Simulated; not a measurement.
A series of calculations on BSiH₆OF

Part 1: Relaxation

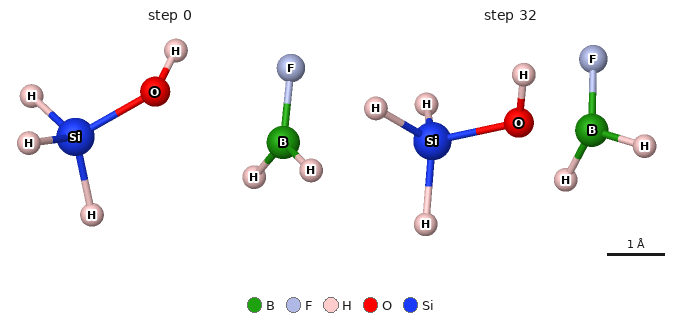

The structure of BSiH$_{6}$OF before (left) and after (right) a relaxation, at one scale.

Style: ball-and-stick. Shown face on.

The run was meant to prepare an end point of a later path (reaction) calculation, from a guessed geometry; whether the relaxed structure still is that end point isn't judged here.

Method: RKS PBE0-D4/6-31G*.

Input file:
```yaml
crystal:
  periodic: [false, false, false]
  atoms:
    - { symbol: B, position_ang: [0.088083, 0.447271, -0.008342] }
    - { symbol: F, position_ang: [0.045032, 0.538368, 1.317288] }
    - { symbol: H, position_ang: [1.150927, 0.594014, -0.540485] }
    - { symbol: H, position_ang: [-0.955476, 0.328944, -0.586546] }
    - { symbol: O, position_ang: [0.182772, -2.053177, 0.71364] }
    - { symbol: Si, position_ang: [-0.725593, -3.169787, -0.126864] }
    - { symbol: H, position_ang: [0.122942, -4.367051, -0.3566] }
    - { symbol: H, position_ang: [-1.95287, -3.569003, 0.621576] }
    - { symbol: H, position_ang: [-1.133311, -2.630394, -1.452075] }
    - { symbol: H, position_ang: [-0.169806, -1.566684, 1.490707] }
basis:
  gaussian: { orbitals: "6-31G*" }
hamiltonian:
  xc: pbe0
  dispersion: d4
relax:
  f_tol: 0.03
  max_steps: 50
```

Command:
```bash
dft run input.yaml --threads 1 --pin off --max-ram 2048MiB --backend cpu --events-out ev --progress --plain --runs-dir out
```

What changed between the two?

H10 moves most after the best rigid fit: 1.27 Å. By element the largest moves are H 1.27 Å, F 0.80 Å, O 0.71 Å, B 0.60 Å, Si 0.35 Å. Among the contacts that change: B1–O5 2.604 → 1.713 Å, B1–Si6 3.709 → 2.851 Å, O5–Si6 1.667 → 1.721 Å, B1–F2 1.329 → 1.374 Å. Bond angles that change, for instance: H3–B1–H4 124.8° → 118.1°, Si6–O5–H10 122.3° → 116.5°, O5–Si6–H9 110.8° → 106.2°. Among other motions, groups turn about O5–Si6 by about 100°. Over 27 accepted moves (32 points after the start) the energy falls by 0.321 eV. Largest force component: 0.76 eV/Å at the start, 0.0093 eV/Å at the end. The line search rejected the trial steps at points 1, 10, 16, 20, 27 of the run, counted from 0.

Part 2: Relaxation

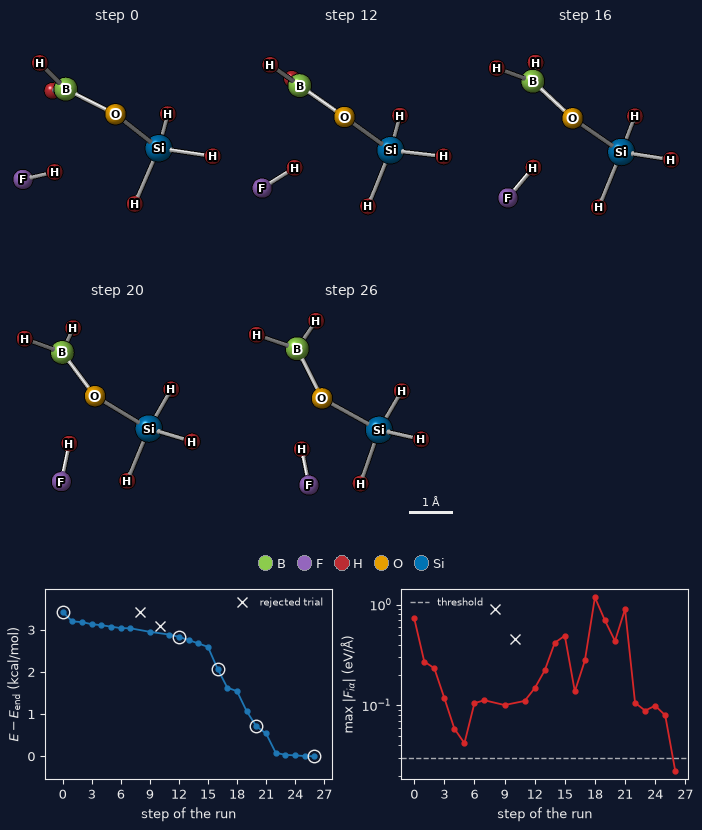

Frames of a relaxation of BSiH6OF, marked on the history of the run. The picture is a ball-and-stick view, seen at a tilt.

The run was meant to prepare an end point of a later path (reaction) calculation, from a guessed geometry; whether the relaxed structure still is that end point isn't judged here.

Theory: RKS PBE0-D4/6-31G*.

Input
```yaml
crystal:
  periodic: [false, false, false]
  atoms:
    - { symbol: B, position_ang: [0.097411, -0.347466, -0.390554] }
    - { symbol: F, position_ang: [-0.367485, -0.200108, 2.081222] }
    - { symbol: H, position_ang: [0.981956, 0.450086, -0.277483] }
    - { symbol: H, position_ang: [-0.979025, -0.064068, -0.843583] }
    - { symbol: O, position_ang: [0.390186, -1.667593, -0.083389] }
    - { symbol: Si, position_ang: [-0.715384, -2.915801, -0.300871] }
    - { symbol: H, position_ang: [0.050839, -4.181506, -0.194585] }
    - { symbol: H, position_ang: [-1.755294, -2.873145, 0.760376] }
    - { symbol: H, position_ang: [-1.35215, -2.810949, -1.639606] }
    - { symbol: H, position_ang: [0.301646, -0.836952, 1.960774] }
basis:
  gaussian: { orbitals: "6-31G*" }
hamiltonian:
  xc: pbe0
  dispersion: d4
relax:
  f_tol: 0.03
  max_steps: 50
```

Run as
```bash
dft run input.yaml --threads 1 --pin off --max-ram 2048MiB --backend cpu --events-out ev --progress --plain --runs-dir out
```

> What happens along the run?

The atom that moves furthest after the best rigid fit is F2 (1.64 Å). By element the largest moves are F 1.64 Å, H 1.28 Å, O 0.77 Å, B 0.45 Å, Si 0.36 Å. Near-neighbour distances that change, for instance: B1–O5 1.387 → 1.358 Å, O5–Si6 1.682 → 1.701 Å, F2–H10 0.932 → 0.942 Å, Si6–H8 1.486 → 1.480 Å. Among the angles between lasting bonds that change: B1–O5–Si6 122.6° → 128.7°, O5–Si6–H8 110.3° → 108.2°. Among other motions, groups turn about O5–Si6 by about 40°. Over 24 accepted moves (26 points after the start) the energy falls by 3.42 kcal/mol. Largest force component: 0.73 eV/Å at the start, 0.022 eV/Å at the end. The line search rejected the trial steps at points 8, 10 of the run, counted from 0. From step 0 to 12: H4 moves most (0.32 Å), energy −0.59 kcal/mol. From step 12 to 16: F and H atoms move most (0.45 Å), energy −0.76 kcal/mol. From step 16 to 20: F2 moves most (0.62 Å), energy −1.36 kcal/mol. From step 20 to 26: F2 moves most (0.35 Å), energy −0.71 kcal/mol.

```csv
step,"E − E(0), kcal/mol","largest force component, eV/Å",note
0,0.00,0.7293,
1,-0.22,0.2720,
2,-0.24,0.2334,
3,-0.29,0.1180,
4,-0.31,0.0586,
5,-0.35,0.0420,
6,-0.38,0.1052,
7,-0.39,0.1122,
8,0.00,0.8984,rejected
9,-0.47,0.1006,
10,-0.33,0.4546,rejected
11,-0.54,0.1105,
12,-0.59,0.1477,
13,-0.67,0.2220,
14,-0.75,0.4176,
15,-0.83,0.4910,
16,-1.35,0.1374,
17,-1.80,0.2787,
18,-1.88,1.1785,
19,-2.36,0.6959,
20,-2.71,0.4345,
21,-2.88,0.9028,
22,-3.34,0.1060,
23,-3.39,0.0886,
24,-3.40,0.0991,
25,-3.42,0.0797,
26,-3.42,0.0224,
```

Limits of the set-up: the start holds two separate molecules, 2.2 Å apart at their closest, whose relative position is a soft coordinate.

Part 3: Path

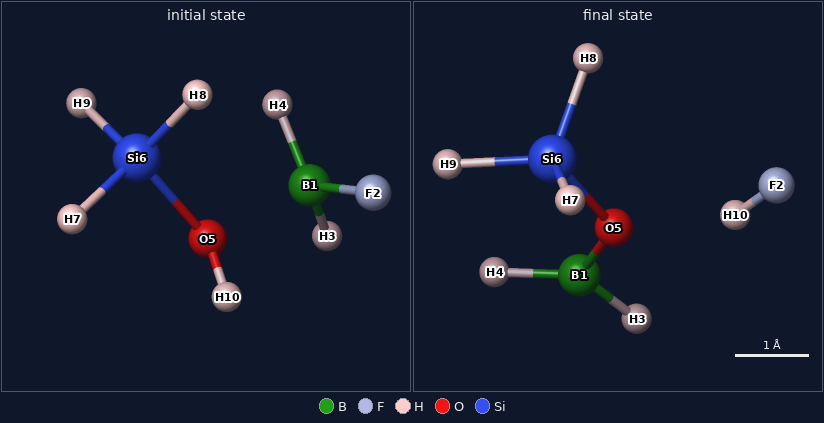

The two relaxed end points of a path for BSiH$_{6}$OF. A ball-and-stick model, seen at a tilt.

All numbers below come from RKS PBE0-D4/6-31G*.

Settings: 5 movable images; climbing image; force threshold 0.05 eV/Å; iteration limit 60.

Start:
```xyz
10

B    -0.1431   -0.0731    0.1582
F    -0.6268    0.0774    1.4351
H     0.8425    0.5681   -0.1101
H    -0.9894   -0.2147   -0.7071
O     0.4651   -1.6745    0.1977
Si   -0.7476   -2.8404   -0.1633
H    -0.1996   -4.1287    0.3374
H    -2.0129   -2.5134    0.5287
H    -0.8841   -2.8511   -1.6333
H     0.9486   -1.7971    1.0290
```

End:
```xyz
10

B     0.0830   -0.1471   -0.7585
F     0.1798   -1.6946    2.6772
H     0.6310    0.8438   -0.3667
H    -0.2912   -0.2777   -1.8939
O    -0.1171   -1.1467    0.1385
Si   -0.8708   -2.6534   -0.0968
H     0.0928   -3.7084    0.2876
H    -2.0881   -2.6970    0.7443
H    -1.2233   -2.7633   -1.5367
H     0.2566   -1.2031    1.8773
```

### Predict the minimum-energy path and its barrier.

Forward barrier 0.79 eV, backward barrier 0.42 eV, with image 2 at the top; the reaction energy is +0.37 eV. Breaking: B1–F2 (1.37 → 1.64 at the top → 3.77 Å), O5–H10 (0.97 → 1.31 at the top → 1.78 Å). Forming: B1–O5 (1.71 → 1.51 at the top → 1.36 Å), F2–H10 (2.48 → 1.10 at the top → 0.94 Å). The band is converged. At the top, the vibrational analysis gives one imaginary mode (808i cm⁻¹), as a transition state must have.

Energies of the converged images:

```csv
image,path (Å),E (eV)
0,0.00,0.000
1,2.16,0.084
2,4.32,0.785
3,5.65,0.463
4,6.99,0.447
5,8.32,0.427
6,9.66,0.365
```

The geometry at the top of the path:

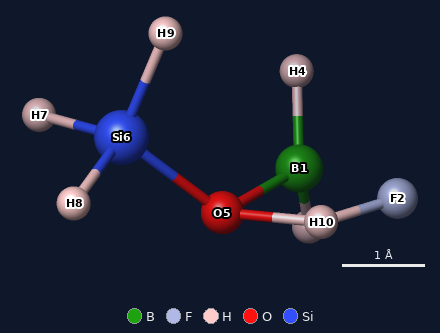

Cost: 8.4 min on 1 thread of Arm Neoverse V2, with other jobs on the host, peak memory 0.15 GiB.
